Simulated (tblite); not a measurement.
C₅H₈BrFSi: geometry relaxation

System: C₅H₈BrFSi.
Method: GFN2-xTB geometry optimisation, gas phase (tblite 0.8.0).

It belongs to a series of runs on one base structure; here: H on Si replaced by vinyl.

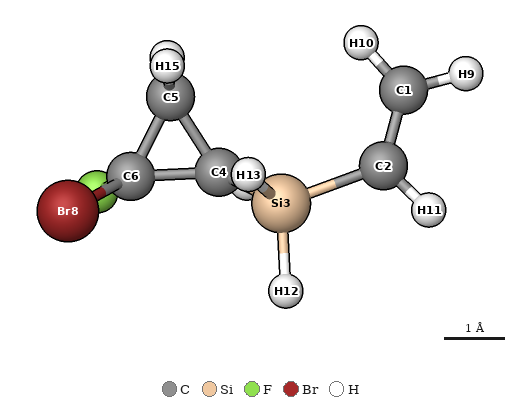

Figure 1. The input geometry (ball-and-stick view, seen at a tilt; atoms are numbered from 1 in the order of the input).

## Input file
```
{"job": {"kind": "relax", "xc": "GFN2-xTB", "basis": "xTB"}, "charge": 0, "multiplicity": 1}
C     -2.488900    -0.972600     0.301000
C     -2.118100    -0.080400    -0.637300
Si    -0.546400     0.888200    -0.628200
C      0.922800    -0.185200    -0.347400
C      1.433100    -0.390500     1.070500
C      2.267900     0.329400     0.038000
F      3.341600    -0.406700    -0.462900
Br     2.676200     2.168900     0.364300
H     -3.440400    -1.496100     0.207200
H     -1.900000    -1.201600     1.181400
H     -2.756500     0.109200    -1.483100
H     -0.436100     1.562700    -1.943500
H     -0.661600     1.931800     0.431900
H      0.931600    -1.059500    -0.993700
H      1.010200     0.192100     1.884100
H      1.757100    -1.380800     1.365100
```

The first line tells a small driver script what to run in tblite; the rest is the geometry in Å.

Machine: 1 CPU thread, shared host.

Launch command:
```bash
OMP_NUM_THREADS=1 python <driver script> task.json out
```

## The program's output
```
step      E/eV     max force
  0    -687.04547    1.957
  1    -687.14085    1.261
  2    -687.17964    0.513
  3    -687.19530    0.312
  4    -687.21447    0.270
  5    -687.22151    0.273
  6    -687.22593    0.120
  7    -687.22779    0.119
  8    -687.23023    0.120
  9    -687.23273    0.145
 10    -687.23499    0.098
 11    -687.23648    0.090
 12    -687.23757    0.083
 13    -687.23862    0.085
 14    -687.23977    0.084
 15    -687.24094    0.088
 16    -687.24208    0.085
 17    -687.24320    0.097
 18    -687.24427    0.080
 19    -687.24515    0.066
 20    -687.24582    0.063
 21    -687.24641    0.055
 22    -687.24697    0.074
 23    -687.24747    0.069
 24    -687.24781    0.046
 25    -687.24804    0.038
 26    -687.24821    0.030
 27    -687.24836    0.037
 28    -687.24847    0.025
 29    -687.24856    0.024
 30    -687.24863    0.020
 31    -687.24872    0.026
 32    -687.24883    0.028
 33    -687.24896    0.030
 34    -687.24910    0.030
 35    -687.24924    0.030
 36    -687.24938    0.031
 37    -687.24952    0.025
 38    -687.24967    0.032
 39    -687.24984    0.035
 40    -687.25001    0.040
 41    -687.25021    0.048
 42    -687.25045    0.048
 43    -687.25078    0.066
 44    -687.25119    0.073
 45    -687.25164    0.051
 46    -687.25206    0.051
 47    -687.25242    0.045
 48    -687.25281    0.067
 49    -687.25337    0.077
 50    -687.25411    0.088
 51    -687.25497    0.120
 52    -687.25601    0.143
 53    -687.25730    0.144
 54    -687.25837    0.164
 55    -687.25908    0.112
 56    -687.26036    0.070
 57    -687.26151    0.102
 58    -687.26223    0.074
 59    -687.26321    0.082
 60    -687.26405    0.067
 61    -687.26454    0.085
 62    -687.26539    0.067
 63    -687.26615    0.064
 64    -687.26659    0.038
 65    -687.26681    0.042
 66    -687.26711    0.044
 67    -687.26747    0.037
 68    -687.26769    0.036
 69    -687.26792    0.044
 70    -687.26820    0.064
 71    -687.26860    0.073
 72    -687.26907    0.059
 73    -687.26948    0.047
 74    -687.26982    0.063
 75    -687.27016    0.049
 76    -687.27054    0.045
 77    -687.27085    0.062
 78    -687.27111    0.061
 79    -687.27139    0.047
 80    -687.27165    0.039
 81    -687.27185    0.037
 82    -687.27198    0.033
 83    -687.27210    0.029
 84    -687.27227    0.034
 85    -687.27246    0.044
 86    -687.27263    0.035
 87    -687.27276    0.031
 88    -687.27287    0.030
 89    -687.27297    0.021
 90    -687.27307    0.027
 91    -687.27321    0.033
 92    -687.27336    0.036
 93    -687.27349    0.025
 94    -687.27358    0.030
 95    -687.27366    0.031
 96    -687.27376    0.029
 97    -687.27387    0.036
 98    -687.27399    0.029
 99    -687.27409    0.031
100    -687.27420    0.027
101    -687.27430    0.031
102    -687.27442    0.028
103    -687.27449    0.016
104    -687.27453    0.012
105    -687.27455    0.010
```

## Trajectory as extended XYZ (Å, eV, eV/Å), 7 of the 106 frames kept, from step=0 to step=105
```
16
Properties=species:S:1:pos:R:3:forces:R:3 step=0 energy=-687.04547
C    -2.4889   -0.9726    0.3010   -0.1890   0.6130  -0.9330
C    -2.1181   -0.0804   -0.6373   -0.4830  -1.3020   1.0150
Si   -0.5464    0.8882   -0.6282   -0.3850   1.9130  -0.1540
C     0.9228   -0.1852   -0.3474    0.6210  -0.4000   0.4270
C     1.4331   -0.3905    1.0705    0.3120  -0.0050  -0.4410
C     2.2679    0.3294    0.0380    0.0230  -1.3150   0.3020
F     3.3416   -0.4067   -0.4629   -0.5900   0.9080   0.3700
Br    2.6762    2.1689    0.3643    0.0950  -0.0440  -0.3040
H    -3.4404   -1.4961    0.2072    0.3040   0.1020   0.1580
H    -1.9000   -1.2016    1.1814   -0.0510   0.0970  -0.2870
H    -2.7565    0.1092   -1.4831   -0.2620  -0.1360   0.0090
H    -0.4361    1.5627   -1.9435    0.1100  -0.1300   0.1960
H    -0.6616    1.9318    0.4319    0.1550  -0.2810  -0.2230
H     0.9316   -1.0595   -0.9937    0.2740  -0.0080   0.1330
H     1.0102    0.1921    1.8841    0.0560  -0.0710  -0.2550
H     1.7571   -1.3808    1.3651    0.0100   0.0590  -0.0120
16
Properties=species:S:1:pos:R:3:forces:R:3 step=18 energy=-687.24427
C    -2.4865   -0.9611    0.2781    0.0620   0.0270  -0.0380
C    -2.1342   -0.0851   -0.6518    0.0080   0.0580   0.0040
Si   -0.5611    0.9598   -0.6303   -0.0670   0.0310  -0.0090
C     0.8938   -0.2097   -0.3136   -0.0620  -0.0350  -0.0010
C     1.4300   -0.4293    1.0864    0.0300   0.0030   0.0050
C     2.2346    0.2920    0.0671    0.0200  -0.0050   0.0380
F     3.3294   -0.3290   -0.4361    0.0360  -0.0020  -0.0270
Br    2.6035    2.1754    0.2418   -0.0110   0.0200   0.0080
H    -3.4086   -1.5214    0.2293    0.0220   0.0210   0.0130
H    -1.8583   -1.1618    1.1312   -0.0030  -0.0310   0.0060
H    -2.8152    0.0816   -1.4774    0.0240  -0.0050   0.0020
H    -0.3480    1.6009   -1.9309    0.0000  -0.0120  -0.0030
H    -0.5987    1.9528    0.4464   -0.0340  -0.0070   0.0210
H     0.9375   -1.0801   -0.9569   -0.0220  -0.0740  -0.0210
H     1.0115    0.1445    1.9009   -0.0080  -0.0180  -0.0310
H     1.7626   -1.4205    1.3635    0.0050   0.0280   0.0350
16
Properties=species:S:1:pos:R:3:forces:R:3 step=35 energy=-687.24924
C    -2.4578   -0.9591    0.2630   -0.0150   0.0230   0.0120
C    -2.1285   -0.0686   -0.6607   -0.0060   0.0010   0.0020
Si   -0.5554    0.9662   -0.6250   -0.0230   0.0030  -0.0090
C     0.8773   -0.2322   -0.3045   -0.0030  -0.0060   0.0010
C     1.4287   -0.4314    1.0929    0.0040   0.0150   0.0000
C     2.2204    0.2805    0.0580    0.0080   0.0150   0.0150
F     3.3210   -0.3261   -0.4492    0.0000  -0.0080   0.0010
Br    2.5571    2.1754    0.2137    0.0140  -0.0160  -0.0060
H    -3.3823   -1.5153    0.2322    0.0060  -0.0120  -0.0110
H    -1.8158   -1.1665    1.1044    0.0070  -0.0230  -0.0150
H    -2.8187    0.1069   -1.4755    0.0010  -0.0010   0.0060
H    -0.3160    1.6103   -1.9181    0.0030   0.0110  -0.0080
H    -0.6209    1.9427    0.4655    0.0050   0.0020   0.0080
H     0.9068   -1.1126   -0.9367   -0.0070  -0.0190  -0.0020
H     1.0100    0.1540    1.8982    0.0020  -0.0050   0.0090
H     1.7664   -1.4152    1.3894    0.0040   0.0210  -0.0040
16
Properties=species:S:1:pos:R:3:forces:R:3 step=52 energy=-687.25601
C    -2.4145   -1.0245    0.1741   -0.0070  -0.0380  -0.0330
C    -2.1450   -0.0421   -0.6731   -0.0180   0.0750   0.1210
Si   -0.5670    0.9832   -0.5991    0.0140   0.0150   0.0050
C     0.8413   -0.2384   -0.2519   -0.0070   0.0040   0.0030
C     1.4302   -0.3604    1.1398    0.0270   0.0120  -0.0090
C     2.2110    0.2523    0.0351    0.0050   0.0330   0.0290
F     3.2737   -0.4313   -0.4570   -0.0120   0.0060   0.0040
Br    2.6266    2.1395    0.0496   -0.0400  -0.0420  -0.0090
H    -3.3428   -1.5717    0.1577   -0.0690  -0.0210  -0.0290
H    -1.7099   -1.3412    0.9261    0.0430   0.0100  -0.0140
H    -2.9036    0.2445   -1.3903    0.0520  -0.0290  -0.0120
H    -0.2983    1.6671   -1.8656    0.0000  -0.0180  -0.0090
H    -0.6368    1.9334    0.5177    0.0080   0.0040  -0.0220
H     0.8199   -1.1594   -0.8235    0.0080  -0.0150  -0.0090
H     1.0466    0.2862    1.9160    0.0350  -0.0070  -0.0130
H     1.7612   -1.3283    1.4920   -0.0370   0.0110  -0.0040
16
Properties=species:S:1:pos:R:3:forces:R:3 step=70 energy=-687.26820
C    -2.3720   -1.1297    0.0297   -0.0230   0.0160  -0.0080
C    -2.1662    0.0161   -0.6029    0.0000   0.0010   0.0040
Si   -0.5729    1.0164   -0.5353   -0.0140  -0.0260  -0.0120
C     0.7970   -0.2403   -0.1706   -0.0010  -0.0230   0.0600
C     1.4473   -0.2637    1.1995    0.0300  -0.0040   0.0020
C     2.1976    0.2094    0.0103   -0.0050   0.0380  -0.0120
F     3.2085   -0.5593   -0.4645   -0.0110   0.0250   0.0010
Br    2.6635    2.0727   -0.1748    0.0150  -0.0020   0.0050
H    -3.3074   -1.6652   -0.0337    0.0120   0.0000   0.0190
H    -1.6116   -1.5842    0.6445   -0.0050  -0.0150  -0.0150
H    -2.9750    0.4244   -1.1945    0.0060   0.0220  -0.0030
H    -0.3033    1.6655   -1.8202    0.0040  -0.0090  -0.0070
H    -0.6052    1.9951    0.5577   -0.0050  -0.0010  -0.0170
H     0.7083   -1.2068   -0.6537   -0.0020   0.0020  -0.0070
H     1.1364    0.4689    1.9300    0.0020  -0.0080  -0.0110
H     1.7474   -1.2103    1.6263   -0.0020  -0.0160   0.0000
16
Properties=species:S:1:pos:R:3:forces:R:3 step=88 energy=-687.27287
C    -2.3950   -1.1437   -0.0091   -0.0030   0.0150  -0.0200
C    -2.1860    0.0318   -0.5836   -0.0080  -0.0240   0.0160
Si   -0.5737    0.9985   -0.5345   -0.0040  -0.0080  -0.0050
C     0.7966   -0.2442   -0.1285    0.0140  -0.0140   0.0090
C     1.4808   -0.2556    1.2243   -0.0080   0.0020  -0.0090
C     2.1971    0.2210    0.0155    0.0080   0.0100   0.0020
F     3.2004   -0.5408   -0.4853    0.0140   0.0100   0.0060
Br    2.6511    2.0860   -0.1788   -0.0030  -0.0050  -0.0020
H    -3.3464   -1.6512   -0.0578    0.0030  -0.0040   0.0080
H    -1.6188   -1.6562    0.5369   -0.0150   0.0050  -0.0040
H    -3.0069    0.4963   -1.1148    0.0070   0.0050   0.0150
H    -0.2880    1.5824   -1.8478    0.0060   0.0100  -0.0040
H    -0.6114    2.0264    0.5108    0.0080  -0.0040   0.0010
H     0.7145   -1.2155   -0.6030   -0.0110  -0.0080  -0.0180
H     1.1818    0.4753    1.9608   -0.0010   0.0020  -0.0030
H     1.7963   -1.2017    1.6425   -0.0060   0.0080   0.0080
16
Properties=species:S:1:pos:R:3:forces:R:3 step=105 energy=-687.27455
C    -2.4125   -1.1642   -0.0530   -0.0010  -0.0080   0.0040
C    -2.1985    0.0439   -0.5514    0.0040   0.0010  -0.0060
Si   -0.5669    0.9786   -0.5319   -0.0020   0.0000  -0.0030
C     0.8065   -0.2581   -0.1167   -0.0020  -0.0030   0.0080
C     1.4903   -0.2313    1.2360   -0.0070   0.0000  -0.0050
C     2.2037    0.2216    0.0166    0.0000   0.0090  -0.0010
F     3.2158   -0.5425   -0.4626   -0.0010   0.0030   0.0010
Br    2.6422    2.0847   -0.2240    0.0020   0.0000  -0.0010
H    -3.3795   -1.6430   -0.0847    0.0020   0.0060  -0.0010
H    -1.6261   -1.7350    0.4137    0.0070  -0.0040   0.0040
H    -3.0323    0.5660   -1.0028    0.0000   0.0060   0.0030
H    -0.2854    1.5514   -1.8512   -0.0010  -0.0030  -0.0090
H    -0.5897    2.0213    0.4996    0.0050  -0.0030   0.0060
H     0.7273   -1.2387   -0.5719   -0.0010  -0.0010  -0.0070
H     1.1825    0.5165    1.9518    0.0050  -0.0060   0.0040
H     1.8149   -1.1622    1.6801   -0.0090   0.0040   0.0020
```

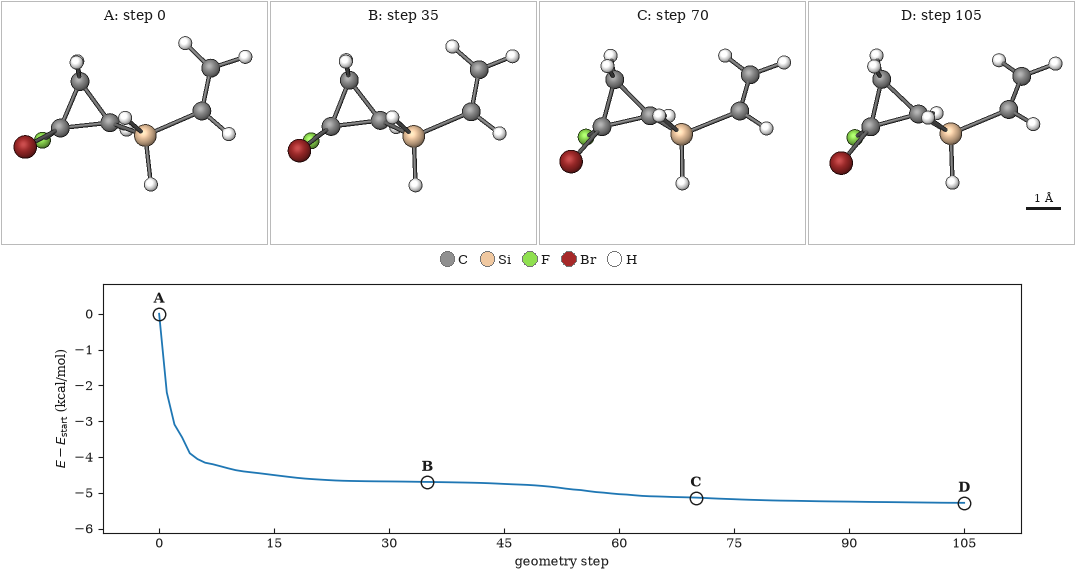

Figure 2. Frames of the relaxation (ball-and-stick view, seen at a tilt) above the curves, on which the letters mark them (steps are counted from 0).

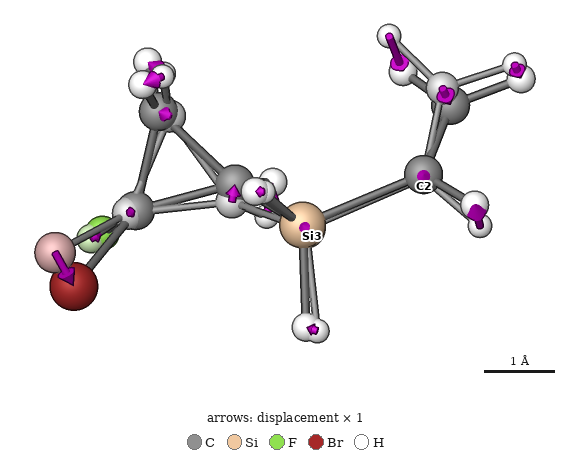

Figure 3. Start (faint) and end (solid) with the displacements as pink arrows, at true length (ball-and-stick view, seen at a tilt). The two geometries are laid on each other by the best rigid fit. The atom that moves furthest after the best rigid fit is H10 (0.97 Å). Largest moves by element: H 0.97 Å, Br 0.60 Å, C 0.40 Å, F 0.19 Å, Si 0.14 Å. Distances before and after: Si3–C4 1.841 → 1.894 Å, C6–F7 1.395 → 1.356 Å, C2–Si3 1.846 → 1.880 Å, C5–C6 1.510 → 1.484 Å. Among the angles that change: F7–C6–Br8 113.9° → 109.3°, Si3–C4–C6 123.9° → 119.4°, C4–C6–F7 114.8° → 119.3°. After 105 geometry steps the energy has fallen by 5.28 kcal/mol. The largest force component goes from 1.9 to 0.009 eV/Å. (Atoms are counted from 1 in the order of the input.)

## Results in brief

- outcome: converged
- total energy: −687.2746 eV
- wall time: 2.9 s
- peak memory: 0.18 GiB

Hardware used: one thread of Intel Xeon at 2.5 GHz. The machine was shared with other jobs.
